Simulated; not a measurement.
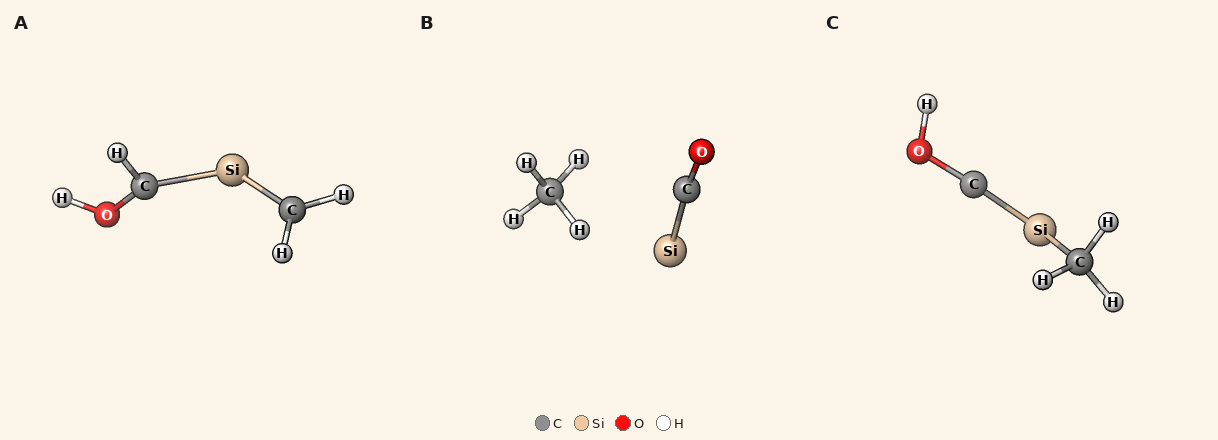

3 stationary structures of one formula. Geometries: PBE0-D4/def2-TZVP. Electronic energies: PBE0-D4/def2-TZVP, without zero-point energy. No frequency run is at hand to confirm each as a minimum. Each is one conformer, not always the lowest.

### Which is lowest in energy, and by how much?

B is lowest (C1); C lies 35.0 kJ/mol above it (C1), A lies 75.9 kJ/mol above it (C1).

Time and hardware: 3 timed runs behind this (inputs of 8 atoms) needed 78 s to 3.2 min of wall time each, on 2 threads of Arm Neoverse N1. The hosts were shared with other jobs. The program was a development build.
